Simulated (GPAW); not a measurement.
# Ge K ELNES/XANES of diamond-type (Si)₁₋ₓ(Ge)ₓ at x = 1 from DFT, part 2 of 2

What does the Ge K edge look like in diamond-type (Si)₁₋ₓ(Ge)ₓ at x = 1?

GPAW 26.7.0; X-ray absorption from dipole matrix elements to empty bands, plane-wave PAW LDA.

So far. Step 2 (Ground state of the crystal): The mesh shows no gap, so the system is treated as a metal and the core electron is put at the Fermi level (neutral cell).

## (4) Spectrum with XCH, Ge atom 1

The holes are 8.0 Å apart. In GPAW the data set carries the hole's charge, so charge=0 means a charged cell and charge=-1 a neutral one. The excited electron is kept in the cell, where it fills the lowest empty states and screens the hole. After the field has converged, empty bands are computed with the density fixed and the dipole matrix elements are summed.

The absorber has 4 Ge at 2.45 Å (tetrahedral).

Input file xas.py:

```python
import numpy as np
from ase import Atoms
from ase.parallel import parprint, paropen
from gpaw import GPAW, PW, FermiDirac, Mixer, MixerDif, setup_paths
from gpaw.test import gen
setup_paths.insert(0, '.')
gen('Ge', name='fch1s', xcname='LDA', corehole=(1, 0, 1), write_xml=True)
from gpaw.mpi import world
world.barrier()

atoms = Atoms('Ge16',
    cell=[[0, 5.658, 5.658],
     [5.658, 0, 5.658],
     [5.658, 5.658, 0]],
    scaled_positions=[[0, 0, 0],
     [0.125, 0.125, 0.125],
     [0, 0, 0.5],
     [0.125, 0.125, 0.625],
     [0, 0.5, 0],
     [0.125, 0.625, 0.125],
     [0, 0.5, 0.5],
     [0.125, 0.625, 0.625],
     [0.5, 0, 0],
     [0.625, 0.125, 0.125],
     [0.5, 0, 0.5],
     [0.625, 0.125, 0.625],
     [0.5, 0.5, 0],
     [0.625, 0.625, 0.125],
     [0.5, 0.5, 0.5],
     [0.625, 0.625, 0.625]],
    pbc=True)
atoms.calc = calc = GPAW(legacy_gpaw=True, mode=PW(400, force_complex_dtype=True), xc='LDA', setups={0: 'fch1s'},
    kpts={'size': (3, 3, 3), 'gamma': True}, occupations=FermiDirac(0.1),
    charge=-1, mixer=Mixer(0.1, 5, 50), maxiter=150,
    convergence={'density': 0.0001, 'eigenstates': 1e-6}, txt='scf.txt')
energy = atoms.get_potential_energy() + calc.get_reference_energy()
ef = calc.get_fermi_level()
out = dict(energy=energy, fermi=ef, forces=atoms.get_forces().tolist())
parprint(f'all-electron energy {energy:.4f} eV, Fermi level {ef:.4f} eV')
ev = np.array([[calc.get_eigenvalues(k, s) for k in range(len(calc.get_ibz_k_points()))] for s in range(calc.get_number_of_spins())])
out['homo'], out['lumo'], out['counts'] = ev[ev < ef].max(), ev[ev > ef].min(), sorted(set((ev < ef).sum((0, 2)).tolist()))
out['filled'] = (ev[:, 0] < ef).sum(1).tolist()

from ase.units import Ha
from gpaw.xas import dipole_matrix_elements
nb = int(calc.get_number_of_electrons() / 2) + 185
top, nb = nb, nb + 8 + nb // 12
nscf = calc.fixed_density(kpts={'size': (4, 4, 4), 'gamma': True}, nbands=nb,
    convergence={'bands': top, 'eigenstates': 5e-3}, maxiter=60, txt='nscf.txt')
cell = atoms.cell.array
ops = [cell.T @ U.T @ np.linalg.inv(cell.T) for U in nscf.wfs.kd.symmetry.op_scc]
E = np.arange(-6, 30, 0.1)
fwhm = np.interp(E, [4, 25], [1.96, 3.5])
Y, X, zero, highest = 0, 0, 1e9, 1e9
for spin in range(nscf.get_number_of_spins()):
    wfs = nscf.wfs
    mine = wfs.bd.get_slice()  # this rank's bands
    A = dipole_matrix_elements(wfs.setups[0])
    eps = np.zeros((wfs.kd.nibzkpts, nb))
    d = np.zeros((3, A.shape[1], wfs.kd.nibzkpts, nb), complex)
    for kpt in wfs.kpt_u:
        if kpt.s == spin and 0 in kpt.P_ani:
            eps[kpt.k, mine] = kpt.eps_n * Ha
            d[:, :, kpt.k, mine] = (kpt.weight * wfs.nspins / 2) ** 0.5 * np.inner(A, kpt.P_ani[0])
    world.sum(eps)
    world.sum(d)
    T = np.einsum('amkn,bmkn->abkn', d, d.conj()).real
    T = sum(np.einsum('ai,ijkn,bj->abkn', R, T, R) for R in ops) / len(ops)
    empty = eps > ef
    zero, highest = min(zero, eps[empty].min()), min(highest, eps[:, top - 1].min())
    lines = [(eps, T, empty)] if spin == 0 else lines + [(eps, T, empty)]
for eps, T, empty in lines:
    f = np.einsum('aakn->akn', T).reshape(3, -1)
    x = eps.ravel() - zero
    w = np.interp(x, E, fwhm) / 2.35482
    g = np.exp(-0.5 * ((E[:, None] - x) / w) ** 2) / (w * (2 * np.pi) ** 0.5)
    Y = Y + (f * empty.ravel()) @ g.T
    X = X + (f * ~empty.ravel()) @ g.T
out.update(E=E.round(2).tolist(), xas=Y.tolist(), xes=X.tolist(), zero=zero, valid=highest - zero, nk=len(eps), nb=nb)
for i in range(0, len(E), 10):
    parprint(f'{E[i]:7.2f}', *(f'{v:10.3e}' for v in Y[:, i]))
import json
with paropen('out.json', 'w') as f:
    json.dump(out, f)
```

Run with:

```console
> OMP_NUM_THREADS=1 mpirun -n 4 gpaw python xas.py
```

Numbers of over 12 decimals in the logs are rounded to 6 here.

Output:

```text
Input parameters:
  charge: -1
  convergence: {density: 0.0001,
                eigenstates: 1e-06}
  kpts: {gamma: True,
         size: (3, 3, 3)}
  maxiter: 150
  mixer: {backend: pulay,
          beta: 0.1,
          method: separate,
          nmaxold: 5,
          weight: 50}
  mode: {ecut: 400.0,
         force_complex_dtype: True,
         name: pw}
  occupations: {fixmagmom: False,
                name: fermi-dirac,
                width: 0.1}
  setups: {0: fch1s}

Initialize ...

[... PAW data sets ...]

Reference energy: -901158.696287  # eV

Spin-paired calculation

[... convergence settings ...]
Symmetries present (total): 24
  [... symmetry matrices ...]

27 k-points: 3 x 3 x 3 Monkhorst-Pack grid
4 k-points in the irreducible part of the Brillouin zone
       k-points in crystal coordinates                weights
   0:     0.00000000    0.00000000    0.00000000          1/27
   1:     0.33333333    0.33333333   -0.33333333         12/27
   2:     0.33333333    0.33333333    0.00000000          6/27
   3:     0.33333333    0.33333333    0.33333333          8/27

Wave functions: Plane wave expansion
  Cutoff energy: 400.000 eV
  Number of coefficients (min, max): 6573, 6615
  Pulay-stress correction: 0.000000 eV/Ang^3 (de/decut=0.000000)
  Using FFTW library
  Wavefunction extrapolation:
    Improved wavefunction reuse through dual PAW basis

Occupation numbers: Fermi-Dirac:
  width: 0.1000  # eV

Eigensolver
   Davidson(niter=2)

Densities:
  Coarse grid: 40*40*40 grid
  Fine grid: 80*80*80 grid
  Total Charge: 0.000000

Density mixing:
  Method: separate
  Backend: pulay
  Linear mixing parameter: 0.1
  old densities: 5
  Width of damping distribution: 1.1
  Damping of long wavelength oscillations: 50

[... Hamiltonian set-up ...]
Number of atoms: 16
Number of atomic orbitals: 64
Number of bands in calculation: 43
Number of valence electrons: 65
Bands to converge: occupied

... initialized

Initializing position-dependent things.

Density initialized from atomic densities
Creating initial wave functions:
  43 bands from LCAO basis set

                             Ge

                    Ge   Ge
                      Ge
                Ge
             Ge            Ge
                  Ge
                  Ge
         Ge            Ge
                    Ge
              Ge
           Ge   Ge

       Ge

Atomic positions and initial magnetic moments

Positions:
   0 Ge     0.000000    0.000000    0.000000    ( 0.0000,  0.0000,  0.0000)
   1 Ge     1.414500    1.414500    1.414500    ( 0.0000,  0.0000,  0.0000)
   2 Ge     2.829000    2.829000    0.000000    ( 0.0000,  0.0000,  0.0000)
   3 Ge     4.243500    4.243500    1.414500    ( 0.0000,  0.0000,  0.0000)
   4 Ge     2.829000    0.000000    2.829000    ( 0.0000,  0.0000,  0.0000)
   5 Ge     4.243500    1.414500    4.243500    ( 0.0000,  0.0000,  0.0000)
   6 Ge     5.658000    2.829000    2.829000    ( 0.0000,  0.0000,  0.0000)
[...]
13 Ge     4.243500    4.243500    7.072500    ( 0.0000,  0.0000,  0.0000)
  14 Ge     5.658000    5.658000    5.658000    ( 0.0000,  0.0000,  0.0000)
  15 Ge     7.072500    7.072500    7.072500    ( 0.0000,  0.0000,  0.0000)

Unit cell:
           periodic     x           y           z      points  spacing
  1. axis:    yes    0.000000    5.658000    5.658000    40     0.1633
  2. axis:    yes    5.658000    0.000000    5.658000    40     0.1633
  3. axis:    yes    5.658000    5.658000    0.000000    40     0.1633

  Lengths:   8.001620   8.001620   8.001620
  Angles:   60.000000  60.000000  60.000000

Effective grid spacing dv^(1/3) = 0.1782

iter:   1   -95.713275
iter:   2   -93.752745   -1.92  -0.83
iter:   3   -92.345351   -1.66  -0.90
iter:   4   -92.131516   -2.48  -1.07
iter:   5   -92.044370   -2.76  -1.39
iter:   6   -92.039428   -3.54  -2.10
iter:   7   -92.037605c  -4.79  -2.24
iter:   8   -92.037167c  -3.88  -2.43
iter:   9   -92.035987c  -4.73  -2.70
iter:  10   -92.035961c  -6.02c -3.28
iter:  11   -92.035981c  -6.15c -3.37
iter:  12   -92.035947c  -6.52c -3.48
iter:  13   -92.035921c  -6.89c -3.78
iter:  14   -92.035921c  -7.60c -4.12c

Converged after 14 iterations.

Dipole moment: (-25.847787, -25.847787, -25.847787) |e|*Ang

Energy contributions relative to reference atoms: (reference = -901158.696287)

Kinetic:       +233.003673
Potential:     -213.216564
External:        +0.000000
XC:            -111.787195
Entropy (-ST):   -0.058483
Local:           -0.006593
SIC:             +0.000000
--------------------------
Free energy:    -92.065162
Extrapolated:   -92.035921

Showing only first 2 kpts
 Kpt  Band  Eigenvalues  Occupancy
  0    30      5.59882    1.92326
  0    31      5.59882    1.92326
  0    32      5.59882    1.92326
  0    33      5.71591    1.77200

  1    30      3.82162    2.00000
  1    31      4.92981    1.99990
  1    32      6.66019    0.00123
[...]
Fermi level: 5.92096

No gap
No difference between direct/indirect transitions

Forces in eV/Ang:
  0 Ge   -0.00000    0.00000    0.00000
  1 Ge    0.29937    0.29937    0.29937
  2 Ge    0.00000   -0.00000   -0.24347
  3 Ge   -0.29937   -0.29937    0.29937
  4 Ge   -0.00000   -0.24347    0.00000
  5 Ge   -0.29937    0.29937   -0.29937
  6 Ge    0.24347   -0.00000    0.00000
[...]
13 Ge    0.03085    0.03085   -0.03085
 14 Ge   -0.00000   -0.00000    0.00000
 15 Ge   -0.03085   -0.03085   -0.03085
Scalar-relativistic atomic LDA calculation for Ge (Germanium, Z=32)
Core hole in 1s state (1s occupation: 1.0)
600 radial gridpoints.
|------------------------------------------------|
|------------------------------------------------|
[... the atom generator's iteration count ...]

Energy contributions:
-------------------------
Kinetic:    +1710.844898
XC:           -67.597811
Potential:  -3329.726068
-------------------------
Total:      -1686.478981

state      eigenvalue         ekin         rmax
-----------------------------------------------
1s^1.0 :  -416.103699   523.355709        0.031
2s^2.0 :   -53.782400   103.896801        0.173
2p^6.0 :   -48.117020   102.755257        0.137
3s^2.0 :    -7.160435    24.110857        0.528
3p^6.0 :    -5.251718    22.074494        0.522
3d^10.0:    -1.883494    17.161147        0.474
4s^2.0 :    -0.854104     3.249899        1.605
4p^2.0 :    -0.499182     2.192049        1.892
-----------------------------------------------
(units: Bohr and Hartree)

Generating PAW setup
Kinetic energy of the core from tauc = 1717.033517
Cutoffs:
rc(s)=1.900
rc(p)=1.900
rc(d)=1.900
rc(vbar)=1.710
rc(comp)=1.900
rc(nct)=1.900

Kinetic energy of the core states: 1699.961004
Charge: 1.0
Core electrons: 27.0
Valence electrons: 4.0
Pseudo-core charge: 1.602677
Shape function alpha=2.770
Pseudo-electron charge 5.996832
state    eigenvalue         norm
--------------------------------
4s(2) :    -0.854104     1.171742
*s    :     0.145896
4p(2) :    -0.499182     1.025335
*p    :     0.500818
*d    :     0.000000
--------------------------------

Diagonalizing with gridspacing h=0.050

state   all-electron     PAW
-------------------------------
4s:      -0.854104    -0.854489
4p:      -0.499182    -0.499521
*d:                   -0.122195
*f:                   -0.020524
-------------------------------
all-electron energy -901250.7322 eV, Fermi level 5.9210 eV
[...]
27.00  1.189e-07  1.189e-07  1.189e-07
  28.00  1.026e-07  1.026e-07  1.026e-07
  29.00  8.814e-08  8.814e-08  8.814e-08
```

Run time: 38 s. Hardware: 4 MPI ranks of AMD EPYC 9R45, shared host; peak memory 0.47 GiB; 2.5 min of CPU time.

The Ge K spectrum, Ge atom 1, excited-electron core hole (neutral cell) (energy from the lowest empty level; intensity scaled to a mean of 1 over the first 20 eV):

| E (eV) | intensity |
| --- | --- |
| -2.0 | 0.01 |
| -0.5 | 0.44 |
| 1.0 | 1.21 |
| 2.5 | 1.49 |
| 4.0 | 1.49 |
| 5.5 | 1.11 |
| 7.0 | 1.04 |
| 8.5 | 1.06 |
| 10.0 | 1.13 |
| 11.5 | 0.99 |
| 13.0 | 0.73 |
| 14.5 | 0.60 |
| 16.0 | 0.68 |
| 17.5 | 0.80 |
| 19.0 | 0.75 |
| 20.5 | 0.78 |
| 22.0 | 0.79 |
| 23.5 | 0.81 |
| 25.0 | 0.91 |

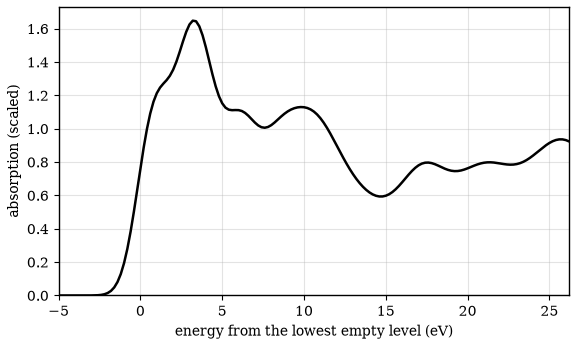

The Ge K edge, Ge atom 1, excited-electron core hole (neutral cell): main maxima at 3.2, 9.8 and 17.6 eV.

Main maxima below 25 eV (height): 3.2 eV (1.65), 9.8 eV (1.13) and 17.6 eV (0.80). A K edge sees empty p states on the absorber.

The energy difference (zero at 11117 eV) isn't read as a photon energy: for so heavy an absorber the terms left out (the hole's spin, the functional's error) amount to tens of eV or more.

## (5) Summary of results

```json
{"absorber and edge": "Ge K, atom 1 of the ground-state input (counted from 1)", "surroundings": "4 Ge at 2.45 Å (tetrahedral)", "highest intensity below 24 eV": "3.2 eV above the zero, height 1.65"}
```

In words: The Ge K edge of atom 1, with 4 Ge at 2.45 Å (tetrahedral), has its highest intensity of the first 24 eV at 3.2 eV above the zero, 1.6 times the mean level of the first 20 eV (Gaussian full width 1.96 eV up to 4 eV, rising linearly to 3.5 eV at 25 eV). The script folds with a Gaussian, whereas the core hole's own line is a Lorentzian, so the onset is too steep and the first peak too high. The unit cell's mesh shows no gap over 0.35 eV. That is right for a metallic compound; for a small-gap or correlated insulator it would be the fault of the functional or of the assumed magnetic order, and the hole would be screened too well.

[Banner, clock and machine lines of the logs are left out without a mark of their own.]

[Logs are printed without paths, hosts, clocks, repeated set-up lines and the standing remarks that a program may print on its own settings, such as how far it seeks lower states.]

[Hosts, paths, dates, database ids (printed as entryN), source tags and the programs' standing remarks are cut or masked in the printed files.]

[Lists of maxima count a maximum above −3 eV only where it reaches 4 % of the highest in the window and stands out from its surroundings by 2 % of it (1.5 % where it reaches 55 %); shoulders and weaker maxima are passed over, and of the rest the first, up to two pre-edge ones and the few strongest are named.]
